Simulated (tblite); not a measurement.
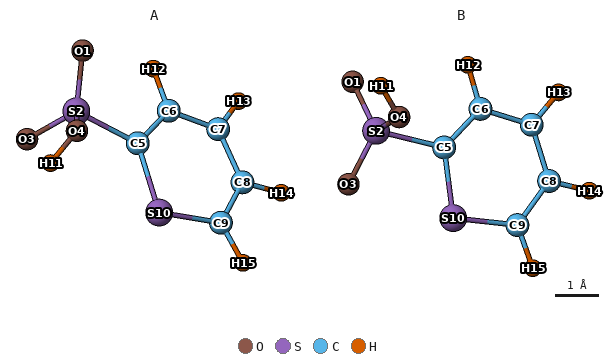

Two geometries of C$_{5}$H$_{5}$O$_{3}$S$_{2}$ (charge +1), drawn at one scale. One is the start of a relaxation, the other its converged end. Style: ball-and-stick. Shown from a free direction.

Level of theory: GFN2-xTB geometry optimisation, gas phase (tblite 0.8.0). 

Question: Which one is relaxed?

Answer: Structure B is the relaxed one. The energy falls by 0.671 eV in 132 geometry steps. The atom that moves furthest after the best rigid fit is H11 (1.91 Å). By element the largest moves are H 1.91 Å, O 1.32 Å, S 0.65 Å, C 0.43 Å. Some distances before and after: C5–S10 1.784 → 1.683 Å, C9–S10 1.762 → 1.699 Å, S2–O3 1.462 → 1.420 Å, C5–C6 1.409 → 1.368 Å. Among the angles between lasting bonds that change: S2–C5–S10 120.3° → 108.2°, S2–C5–C6 117.1° → 125.3°, O4–S2–C5 104.9° → 96.8°. Among other motions, torsion angles change about S2–O4 by about 120°, S2–C5 by about 55°. The run took 0.92 s on 1 thread of Arm Neoverse V2 (shared host).
